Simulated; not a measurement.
# PN (built on the sites of a database entry of SbAs): following an unstable mode

Aim: this structure of PN (built on the sites of a database entry of SbAs) is to be tested for unstable modes, and one is followed downhill.

Program: an electronic-structure code. Level of theory: DFT PBEsol, scalar-relativistic, plane waves, PAW. Results are calculated unless marked as measured.

The structure was built from a prototype and need not be the compound's stable phase.

**1. The structure**

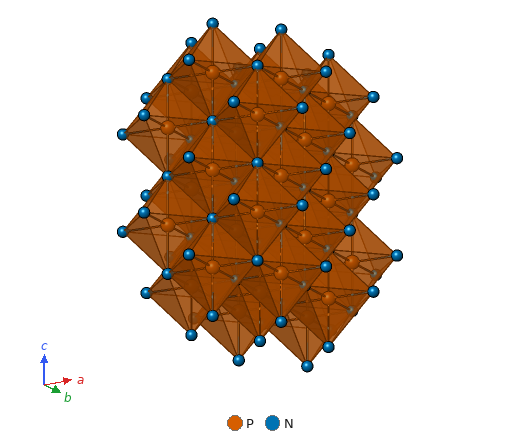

The cell as given, from a free direction (phosphorus orange, nitrogen blue). 1×2×2 cells are drawn. This picture shows the conventional cell, with its axes. Some periodic images of atoms are drawn too.

Structure file:

```cif
data_structure
_symmetry_space_group_name_H-M 'P 1'
_symmetry_Int_Tables_number 1
_cell_length_a 3.0460
_cell_length_b 3.0460
_cell_length_c 3.0460
_cell_angle_alpha 60.001
_cell_angle_beta 60.001
_cell_angle_gamma 60.001
_cell_volume 19.98
loop_
_atom_site_label
_atom_site_type_symbol
_atom_site_fract_x
_atom_site_fract_y
_atom_site_fract_z
_atom_site_occupancy
P1 P 0.50000 0.50000 0.50000 1
N2 N 0.00000 0.00000 0.00000 1
```

**2. The dispersion**

The cell comes from relaxations at this level that are not shown. Stability and thermal properties need the whole zone. Linear response on a 4×4×4 q mesh gives force constants as far as a supercell of that size would.

input.yaml reads:

```yaml
crystal:
  lattice:
    - [1.5230062315, 0.8793080578, 2.4870027869]
    - [-1.5230062315, 0.8793080578, 2.4870027869]
    - [0.0, -1.7586161155, 2.4870027869]
  atoms:
    - { symbol: P, position: [0.5, 0.5, 0.5] }
    - { symbol: "N", position: [0.0, 0.0, 0.0] }
kpoints:
  mp_grid: { grid: [12, 12, 12] }
hamiltonian:
  xc: pbesol
scf:
  occupations: { method: gaussian, width: 0.02 }
output:
  eigenvalues: true
phonons:
  method: dfpt
  qmesh: [4, 4, 4]
  temperatures: { t_max: 1000, t_step: 50 }
  qpath:
    path:
      - [[0.0, 0.0, 0.0], [0.4999925, 0.5, -7.5e-06], [0.62499625, 0.37500188, -5.63e-06]]
      - [[0.37500563, 5.63e-06, -0.375], [0.0, 0.0, 0.0], [0.50000375, 3.75e-06, 0.0], [0.5, 0.25000375, -0.25000375], [0.4999925, 0.5, -7.5e-06]]
    npoints: 10
```

The run is started by

```sh
$ dft run input.yaml --threads 4 --pin off --max-ram 7168MiB --backend cpu --events-out ev --progress --plain --runs-dir out
```

Numbers of over 12 decimals in the logs are rounded to 6 here.

Log:

```text
Warning: 36 symmetry operations that the atoms keep within the bar at which the run's group was sought (crystal.symmetry.tolerance 1.0e-5, or twice it) were not taken beside the 12 unitary ones that the detection took (of a slab, those that keep its plane). If the more symmetric cell is meant, write the vectors of crystal.lattice to more decimals, or, with the positions in fractional coordinates, give it by lengths a [...]
Engine: dft, aarch64-unknown-linux-gnu
Pseudopotentials: kind: paw
Pseudopotential: P, paw, valence charge 5, recommended cutoff 420 eV (normal), P.paw
Pseudopotential: N, paw, valence charge 5, recommended cutoff 420 eV (normal), N.paw
Functional definition: PBEsol
  exchange = pbesol_x
  correlation = pbesol_c
Crystal: 2 atoms, lattice volume = 19.983 Å³
Basis set: ecut = 420 eV, 387 PW (Γ), exchange–correlation on 48×48×48 points (8 copies of the dense FFT grid, shifted against one another)
Bands: 9, of which v1, the nominal top of the filled ones, is band 5 counted from 1 (4 counted from 0)
Symmetry: 12 space group operations
k-points: 189 of 1728
Non-local potential: P, projectors of the file, l = 0: 2, l = 1: 2, l = 2: 2
Non-local potential: N, projectors of the file, l = 0: 2, l = 1: 2, l = 2: 1
PAW form: soft (Blöchl's): semilocal exchange-correlation on the pseudo side does not see the compensation charge
PAW frozen core: P, regenerated for the run's functional, and the local potential with it (the file was generated under x = pbe(κ = 0.804, μ = 0.219515), c = pbe(β = 0.066725))
PAW frozen core: N, regenerated for the run's functional, and the local potential with it (the file was generated under x = pbe(κ = 0.804, μ = 0.219515), c = pbe(β = 0.066725))
PAW one-centre angular grid: P, 110 points (default); XC on 64 Gauss nodes
PAW one-centre angular grid: N, 110 points (default); XC on 64 Gauss nodes
Initial density: superposition of atomic densities (neutral atoms: chi_scale 0, normalization atom), corrected by the library's trained network
Initial wavefunctions: pseudopotential atomic-orbital guess
Functional: x = pbesol(κ = 0.804, μ = 0.123457), c = pbesol(β = 0.046)
SCF iter   1: F=—  HF=-1116.655494 eV  |F-HF|=—  |Δ(HF+E_count)|=         —  Δρ=1.17e-2  dr2=2.71e-2  ethr=1.77e-3  ⟨swp⟩=6.2  Hψ=13525  notcnv=0
preconditioner: auto → none  [insulator: Δε(μ)=0.220 eV  Ē_g=13.065 eV  σ=0.020 eV  W_gap=1.00  n_scr=0 (ndim 8)  ℏωp=26.3 eV  f_vac=0.000  D(μ)=0.00/eV (n_scr^D=0)  ε∞_Penn≈5.0]
SCF iter   2: F=—  HF=-1116.650207 eV  |F-HF|=—  |Δ(HF+E_count)|=   5.29e-3  Δρ=4.82e-3  dr2=5.05e-3  ethr=2.71e-4  ⟨swp⟩=2.0  Hψ=3681  notcnv=0
SCF iter   3: F=—  HF=-1116.649047 eV  |F-HF|=—  |Δ(HF+E_count)|=   1.16e-3  Δρ=5.24e-4  dr2=5.38e-5  ethr=5.05e-5  ⟨swp⟩=2.7  Hψ=2808  notcnv=0
SCF iter   4: F=—  HF=-1116.649035 eV  |F-HF|=—  |Δ(HF+E_count)|=   1.18e-5  Δρ=3.54e-5  dr2=8.74e-8  ethr=5.38e-7  ⟨swp⟩=2.1  Hψ=2399  notcnv=0
SCF iter   5: F=—  HF=-1116.649034 eV  |F-HF|=—  |Δ(HF+E_count)|=   8.12e-7  Δρ=3.91e-6  dr2=2.44e-9  ethr=8.74e-10  ⟨swp⟩=2.3  Hψ=2637  notcnv=0
SCF iter   6: F=-1116.649034 eV  HF=-1116.649034 eV  |F-HF|=3.18e-12  |Δ(HF+E_count)|=  6.48e-10  Δρ=2.48e-7  dr2=5.94e-12  ethr=1.00e-12  ⟨swp⟩=4.4  Hψ=7886  notcnv=0
SCF 1 converged in 6 iterations: F = -1116.649034 eV  dr2 = 5.94e-12
  greatest PAW one-centre occupation: 0.872 electrons in one spin orbital (limit 2), on the P atom at site 0 (counted from 0), in its partial waves of l = 0
Initial density: read from a saved state, or passed on in memory by an earlier SCF of this step, an earlier step, the calling program or the single point that the run made first
iter 1 solved again at ethr=5.01e-9 eV; its pass at ethr=3.10e-3 eV (dr2=5.01e-7 eV) is discarded
SCF iter   1: F=—  HF=-1116.649034 eV  |F-HF|=—  |Δ(HF+E_count)|=         —  Δρ=2.85e-7  dr2=7.01e-12  ethr=5.01e-9  ⟨swp⟩=3.9  Hψ=19239  notcnv=0
eigensolver tolerance schedule: the retry pair's looser diagonalisation over-reported the residual by 71451.23 of it (diagonalisation noise at 0.13 of the residual, at the tolerance the schedule requests for it); recorded, not acted on — ethr = c·dr2/N_el stays at c = 1.0e-1
preconditioner: auto → none  [insulator: Δε(μ)=0.189 eV  Ē_g=13.087 eV  σ=0.020 eV  W_gap=1.00  n_scr=0 (ndim 8)  ℏωp=26.3 eV  f_vac=0.000  D(μ)=0.00/eV (n_scr^D=0)  ε∞_Penn≈5.0]
iter 2 did not close the SCF: its close was put off for the readings that it lacked (scf_convergence_deferred on its scf_iter line)
SCF iter   2: F=-1116.649034 eV  HF=-1116.649034 eV  |F-HF|=0.00e0  |Δ(HF+E_count)|=   4.19e-8  Δρ=1.49e-7  dr2=2.93e-12  ethr=1.00e-12  ⟨swp⟩=2.4  Hψ=2752  notcnv=0
iter 3 did not close the SCF: its close was put off for the readings that it lacked (scf_convergence_deferred on its scf_iter line)
SCF iter   3: F=-1116.649034 eV  HF=-1116.649034 eV  |F-HF|=4.55e-13  |Δ(HF+E_count)|=  9.09e-13  Δρ=6.13e-8  dr2=4.38e-13  ethr=1.00e-12  ⟨swp⟩=1.0  Hψ=1701  notcnv=0
iter 4 did not close the SCF: its close was put off for the readings that it lacked (scf_convergence_deferred on its scf_iter line)
SCF iter   4: F=-1116.649034 eV  HF=-1116.649034 eV  |F-HF|=2.27e-13  |Δ(HF+E_count)|=  2.27e-13  Δρ=7.32e-9  dr2=6.42e-15  ethr=1.00e-12  ⟨swp⟩=1.0  Hψ=1701  notcnv=0
iter 5 did not close the SCF: its close was put off for the readings that it lacked (scf_convergence_deferred on its scf_iter line)
SCF iter   5: F=-1116.649034 eV  HF=-1116.649034 eV  |F-HF|=0.00e0  |Δ(HF+E_count)|=  2.27e-13  Δρ=2.83e-9  dr2=1.26e-15  ethr=1.00e-12  ⟨swp⟩=1.0  Hψ=1701  notcnv=0
SCF iter   6: F=-1116.649034 eV  HF=-1116.649034 eV  |F-HF|=6.82e-13  |Δ(HF+E_count)|=  2.27e-13  Δρ=1.06e-9  dr2=1.86e-16  ethr=1.00e-12  ⟨swp⟩=1.0  Hψ=4168  notcnv=0
SCF 2 converged in 6 iterations: F = -1116.649034 eV  dr2 = 1.86e-16
k-points: 476 of 1728 (irreducible under 2 space group operations, time reversal used)
iter 1 solved again at ethr=4.55e-9 eV; its pass at ethr=3.10e-3 eV (dr2=4.55e-7 eV) is discarded
SCF iter   1: F=—  HF=-1116.649034 eV  |F-HF|=—  |Δ(HF+E_count)|=         —  Δρ=2.02e-7  dr2=8.17e-12  ethr=4.55e-9  ⟨swp⟩=3.4  Hψ=41635  notcnv=0  defer=940
preconditioner: auto → none  [insulator: Δε(μ)=0.189 eV  Ē_g=13.087 eV  n_scr=0 (ndim 8)  ℏωp=26.3 eV  f_vac=0.000  ε∞_Penn≈5.0]
SCF iter   2: F=-1116.649034 eV  HF=-1116.649034 eV  |F-HF|=2.02e-11  |Δ(HF+E_count)|=   1.54e-8  Δρ=3.35e-7  dr2=2.33e-11  ethr=1.00e-12  ⟨swp⟩=6.6  Hψ=21640  notcnv=0
SCF 3 converged in 2 iterations: F = -1116.649034 eV  dr2 = 2.33e-11
NSCF: frozen V_eff on 476 k-points
NSCF: frozen V_eff on 189 k-points
[...]
DFPT response loops at q = (0, 0, 0) (fractional): preconditioner auto → none (the input reference at scf.mixing.eps_inf says where Resta's filter doesn't serve); β = 0.50; Broyden in place of MSR1
NSCF: frozen V_eff on 1872 k-points
DFPT response loops at q = (0, 0, 0.25) (fractional): mixed as the last ones told, above
NSCF: frozen V_eff on 952 k-points
DFPT response loops at q = (0, 0, -0.5) (fractional): preconditioner auto → Resta (q_TF=auto, 2.431 Å⁻¹)  ε∞=17.8 (no band partly filled); β = 1.00, the filter's whole step (`scf.mixing.beta` (0.50) is not read by the response loops at its default; to damp them type it under 1.00, their step now; it binds the ground state too); Broyden in place of MSR1
NSCF: frozen V_eff on 3456 k-points
DFPT response loops at q = (0, 0.25, 0.25) (fractional): preconditioner auto → none (the input reference at scf.mixing.eps_inf says where Resta's filter doesn't serve); β = 0.50; Broyden in place of MSR1
NSCF: frozen V_eff on 3456 k-points
DFPT response loops at q = (0, 0.25, -0.5) (fractional): preconditioner auto → Resta (q_TF=auto, 2.431 Å⁻¹)  ε∞=17.8 (no band partly filled); β = 1.00, the filter's whole step (`scf.mixing.beta` (0.50) is not read by the response loops at its default; to damp them type it under 1.00, their step now; it binds the ground state too); Broyden in place of MSR1
NSCF: frozen V_eff on 3456 k-points
DFPT response loops at q = (0, 0.25, -0.25) (fractional): mixed as the last ones told, above
NSCF: frozen V_eff on 1736 k-points
DFPT response loops at q = (0, -0.5, -0.5) (fractional): mixed as the last ones told, above
NSCF: frozen V_eff on 1872 k-points
DFPT response loops at q = (0.25, 0.25, 0.25) (fractional): preconditioner auto → none (the input reference at scf.mixing.eps_inf says where Resta's filter doesn't serve); β = 0.50; Broyden in place of MSR1
NSCF: frozen V_eff on 1872 k-points
DFPT response loops at q = (0.25, 0.25, -0.5) (fractional): preconditioner auto → Resta (q_TF=auto, 2.431 Å⁻¹)  ε∞=17.8 (no band partly filled); β = 1.00, the filter's whole step (`scf.mixing.beta` (0.50) is not read by the response loops at its default; to damp them type it under 1.00, their step now; it binds the ground state too); Broyden in place of MSR1
NSCF: frozen V_eff on 1872 k-points
DFPT response loops at q = (0.25, 0.25, -0.25) (fractional): mixed as the last ones told, above
NSCF: frozen V_eff on 3456 k-points
DFPT response loops at q = (0.25, -0.5, -0.5) (fractional): mixed as the last ones told, above
NSCF: frozen V_eff on 3456 k-points
DFPT response loops at q = (0.25, -0.5, -0.25) (fractional): mixed as the last ones told, above
NSCF: frozen V_eff on 952 k-points
DFPT response loops at q = (-0.5, -0.5, -0.5) (fractional): mixed as the last ones told, above
SCF converged after 6 iterations
Free energy (F): -1116.649034 eV
Harris-Foulkes:  -1116.649034 eV  (|F-HF|=3.18e-12)
Internal energy: -1116.649034 eV  (E = F + TS)
E sigma→0 (E₀):  -1116.649034 eV
Fermi energy:    12.717945 eV
--- Per-component energies (eV) ---
  E_band       = 40.927875
  E_kinetic    = 196.725660
  E_local      = -173.787508  (includes V_loc(G=0)·N_el)
  E_nonlocal   = 80.276300
  E_hartree    = 49.706901
  E_xc         = -120.096062
  E_vxc        = -136.254663  (∫ρ·V_xc dr)
  E_paw        = -675.324899  (= ΣΔE_a)
  E_vpaw       = -25.445791  (= ΣTr[D̂ρ^β])
  E_aug_tail   = 0.000086  (compensation charges beyond the density's cutoff)
  E_ewald      = -474.223707
  E_core_change = 0.074195  (= ΣΔE_core)
  E_smearing   = -0.000000  (= −TS)
  E_closure    = 0.000000  (closes the sum)
  Σ components = -1116.649034   (vs F -1116.649034, Δ=0.00e0)
--- Band table (eV; the first three rows and the last of 189) ---
  k-point 0: bands = ["-7.6955", "8.1315", "8.8851", "8.8851", "8.8854", "17.9070", "17.9071", "17.9071", "20.1695"]
  k-point 1: bands = ["-7.5597", "6.8363", "8.8639", "8.8641", "9.9089", "17.3551", "17.3551", "17.4152", "20.2123"]
  k-point 2: bands = ["-7.1561", "5.0498", "8.8171", "8.8174", "10.8969", "16.2253", "16.2253", "16.4686", "20.3299"]
  k-point 188: bands = ["-4.1082", "-0.9699", "8.8058", "8.8058", "12.0530", "13.2538", "13.2538", "14.2921", "22.3380"]
--- Phonons (Γ-DFPT): 4 representative perturbations + reference (Σ response iterations 11) ---
  ASR residual: 1.564e-4 → 0.000e0 eV/Å²; symmetrization residual: 4.201e-7 eV/Å²
  ASR residual per site (eV/Å²): 1.56e-4 7.24e-5
  Γ frequencies (cm⁻¹): -544.92 -544.92 -544.89 0.00 0.00 0.00
--- Phonons (arbitrary-q DFPT): 13 irreducible q on the 4×4×4 mesh ---
  q = [0.0000, 0.0000, 0.0000] (star 1, of the zone-centre solve; hermiticity 7.98e-8, symmetrization 2.74e-11): -544.92 -544.92 -544.89 0.00 0.00 0.00
  q = [0.0000, 0.0000, 0.2500] (star 6, 6 solved perturbations on 936 of 1728 k-point pairs; hermiticity 2.86e-8, symmetrization 9.86e-15): -172.81 -172.78 173.69 173.70 202.45 409.45
  q = [0.0000, 0.0000, -0.5000] (star 3, 6 solved perturbations on 476 of 1728 k-point pairs; hermiticity 8.65e-9, symmetrization 7.61e-15): 116.33 116.35 300.79 300.79 319.45 490.03
  q = [0.0000, 0.2500, 0.2500] (star 6, 4 solved perturbations in 5328 linear systems a pass and spin channel, the states on 1728 of 1728 k-point pairs; hermiticity 8.27e-8, symmetrization 3.53e-10): -456.94 -456.92 35.27 178.70 178.70 392.96
  q = [0.0000, 0.2500, -0.5000] (star 12, 6 solved perturbations on 1728 of 1728 k-point pairs: no pair is spared here; hermiticity 4.97e-8, symmetrization 2.09e-15): -322.77 -294.22 -155.49 251.90 291.86 410.41
  q = [0.0000, 0.2500, -0.2500] (star 6, 4 solved perturbations in 5208 linear systems a pass and spin channel, the states on 1728 of 1728 k-point pairs; hermiticity 4.25e-8, symmetrization 1.92e-10): -452.69 -54.33 256.65 268.06 273.50 430.17
  q = [0.0000, -0.5000, -0.5000] (star 3, 4 solved perturbations in 2688 linear systems a pass and spin channel, the states on 868 of 1728 k-point pairs; hermiticity 1.28e-7, symmetrization 2.63e-10): -469.30 -469.28 -456.04 268.43 268.44 387.29
  q = [0.2500, 0.2500, 0.2500] (star 2, 4 solved perturbations in 2600 linear systems a pass and spin channel, the states on 936 of 1728 k-point pairs; hermiticity 3.61e-8, symmetrization 2.12e-10): -172.80 -172.80 173.70 173.70 202.49 409.46
  q = [0.2500, 0.2500, -0.5000] (star 6, 6 solved perturbations on 936 of 1728 k-point pairs; hermiticity 7.47e-8, symmetrization 3.97e-15): -452.69 -54.34 256.65 268.10 273.50 430.17
  q = [0.2500, 0.2500, -0.2500] (star 6, 6 solved perturbations on 936 of 1728 k-point pairs; hermiticity 9.07e-8, symmetrization 1.17e-14): -322.77 -294.24 -155.41 251.90 291.85 410.41
  q = [0.2500, -0.5000, -0.5000] (star 6, 4 solved perturbations in 5328 linear systems a pass and spin channel, the states on 1728 of 1728 k-point pairs; hermiticity 5.23e-8, symmetrization 1.56e-10): -322.77 -294.23 -155.43 251.90 291.88 410.40
  q = [0.2500, -0.5000, -0.2500] (star 6, 4 solved perturbations in 5208 linear systems a pass and spin channel, the states on 1728 of 1728 k-point pairs; hermiticity 1.34e-7, symmetrization 3.47e-10): -460.16 -460.11 225.65 284.30 330.06 330.07
  q = [-0.5000, -0.5000, -0.5000] (star 1, 4 solved perturbations in 1330 linear systems a pass and spin channel, the states on 476 of 1728 k-point pairs; hermiticity 2.42e-10, symmetrization 1.21e-10): 116.34 116.34 300.80 300.80 319.51 490.02
  sum rule: each row above includes the acoustic sum rule's correction from the zone centre's row sums; it moved no ω² by more than (1.19 cm⁻¹)²
  mesh force constants: q→R imaginary residual 1.35e-17; ASR residual 1.564e-4 → 0.000e0 eV/Å²; symmetrization residual 2.665e-15 eV/Å²
  interpolated dispersion: 62 rows × 6 modes
  density of states and harmonic sums: on the 28×28×28 q-mesh, interpolated from the force constants of a 4×4×4 supercell (no non-analytic term)
  largest difference from the sums on the solved wave vectors: F 2.75e-2 eV, S 4.16e-5 and C_V 1.40e-5 eV/K
  zero-point energy: 0.065151 eV/cell   skipped modes (ω ≤ 0): 4471, of them read as no rigid motion or as one in doubt: 4468 (2.196e0 modes/cell left out, lowest -544.92 cm⁻¹)   left out of the sums: 3.66e-1 of the cell's modes: C_V's classical limit lies that fraction below 3 k_B per atom; for a crystal, a wire or a layer, F and S can be off by more, and a phonons.interpolated_qmesh denser along its periods is the remedy for the sampling
```

Wall time 3.6 min (4 threads of Arm Neoverse V1, shared host); peak memory 1 GiB; 14 min of CPU time.

This step gave:

| Quantity | Value |
| --- | --- |
| gap on the k-mesh | 0.1887 eV |
| volume per atom | 9.992 Å³ |
| sum-rule residual before enforcement | 1.56e-4 eV/Å² |
| lowest frequency on the path | -544.9 cm⁻¹ |
| point group | -3m |
| highest frequency on the path or at a solved wavevector | 512.5 cm⁻¹ |
| highest optical mode at the zone centre (no LO-TO term) | -544.9 cm⁻¹ |
| lowest optical zone-centre mode | -544.9 cm⁻¹ |
| lowest mode on the q mesh (acoustic modes at Γ apart) | -544.9 cm⁻¹ |

Frequencies (cm⁻¹) solved at each irreducible wavevector; negative means imaginary. Frequencies by wavevector, by row:

| q in reciprocal lattice units | star | mode 1 | mode 2 | mode 3 | mode 4 | mode 5 | mode 6 |
| --- | --- | --- | --- | --- | --- | --- | --- |
| 0 0 0 | 1 | -544.9 | -544.9 | -544.9 | 0 | 0 | 0 |
| 0 0 0.25 | 6 | -172.8 | -172.8 | 173.7 | 173.7 | 202.4 | 409.4 |
| 0 0 -0.5 | 3 | 116.3 | 116.3 | 300.8 | 300.8 | 319.4 | 490 |
| 0 0.25 0.25 | 6 | -456.9 | -456.9 | 35.3 | 178.7 | 178.7 | 393 |
| 0 0.25 -0.5 | 12 | -322.8 | -294.2 | -155.5 | 251.9 | 291.9 | 410.4 |
| 0 0.25 -0.25 | 6 | -452.7 | -54.3 | 256.6 | 268.1 | 273.5 | 430.2 |
| 0 -0.5 -0.5 | 3 | -469.3 | -469.3 | -456 | 268.4 | 268.4 | 387.3 |
| 0.25 0.25 0.25 | 2 | -172.8 | -172.8 | 173.7 | 173.7 | 202.5 | 409.5 |
| 0.25 0.25 -0.5 | 6 | -452.7 | -54.3 | 256.6 | 268.1 | 273.5 | 430.2 |
| 0.25 0.25 -0.25 | 6 | -322.8 | -294.2 | -155.4 | 251.9 | 291.9 | 410.4 |
| 0.25 -0.5 -0.5 | 6 | -322.8 | -294.2 | -155.4 | 251.9 | 291.9 | 410.4 |
| 0.25 -0.5 -0.25 | 6 | -460.2 | -460.1 | 225.7 | 284.3 | 330.1 | 330.1 |
| -0.5 -0.5 -0.5 | 1 | 116.3 | 116.3 | 300.8 | 300.8 | 319.5 | 490 |

Interpolated from a 4×4×4 q mesh, without the LO-TO term. The phonon branches at the labelled points (cm⁻¹):

| point | branch 1 | branch 2 | branch 3 | branch 4 | branch 5 | branch 6 |
| --- | --- | --- | --- | --- | --- | --- |
| Γ | -545 | -545 | -545 | 0 | 0 | 0 |
| X | -469 | -469 | -456 | 268 | 268 | 387 |
| U | -479 | -298 | -133 | 252 | 322 | 366 |
| jump to K | -479 | -298 | -133 | 252 | 322 | 366 |
| Γ | -545 | -545 | -545 | 0 | 0 | 0 |
| L | 116 | 116 | 301 | 301 | 319 | 490 |
| W | -460 | -460 | 226 | 284 | 330 | 330 |
| X | -469 | -469 | -456 | 268 | 268 | 387 |

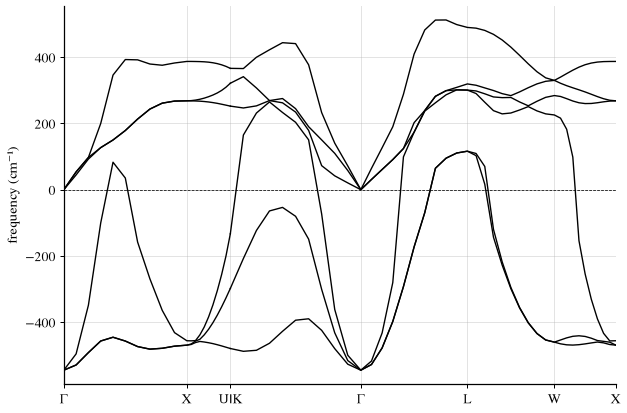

Phonon branches along the path.

Symmetry leaves 13 wavevectors to solve. The lowest mode among them, the acoustic zeros apart, lies at Γ and is imaginary, 544.9i cm⁻¹, so the energy falls along it.

**3. The mode frozen in, largest atomic shift 0 Å**

The mode followed lies at Γ with frequency 544.9i cm⁻¹ and is 3-fold degenerate, the softest among the wavevectors solved. At small amplitude the distorted cell has space group no. 107 by a symmetry search on the positions. The undistorted cell that holds it gives the zero of energy on the same k mesh.

input.yaml, the sections that differ from step 2:

```yaml
output:
  forces: true
  stress: true
  eigenvalues: true
# crystal, kpoints, hamiltonian, scf: as in step 2
# phonons: removed
```

Log:

```text
[...]
Crystal: 2 atoms, lattice volume = 19.983 Å³
Basis set: ecut = 420 eV, 387 PW (Γ), exchange–correlation on 48×48×48 points (8 copies of the dense FFT grid, shifted against one another)
Bands: 9, of which v1, the nominal top of the filled ones, is band 5 counted from 1 (4 counted from 0)
Symmetry: 12 space group operations
[...]
Free energy (F): -1116.649034 eV
[...]
Internal energy: -1116.649034 eV  (E = F + TS)
E sigma→0 (E₀):  -1116.649034 eV
Fermi energy:    12.717945 eV
[...]
--- Stress (GPa, compression-positive) ---
       -0.006206       0.000000       0.000000
        0.000000      -0.006206       0.000000
        0.000000       0.000000      -0.001709
  P = ⅓ Tr σ = -0.0047 GPa (-0.047 kbar)
--- Band table (eV; the first three rows and the last of 189) ---
[...]
[key lines of the parts left out:]
SCF converged after 6 iterations
```

The job ended after 0.82 s (4 threads; peak memory 0.31 GiB).

Numbers from this step:

| Property | Result |
| --- | --- |
| pressure | -0.004707 GPa |
| energy from the undistorted cell | 0 meV/atom |

The run ends at a pressure of 0.00 GPa.

(Continued in part 2 of 3.)

[Logs are printed without paths, hosts, clocks, repeated set-up lines and the standing remarks that a program may print on its own settings, such as how far it seeks lower states.]

[Hosts, paths, dates, database ids (printed as entryN), source tags and the programs' standing remarks are cut or masked in the printed files.]
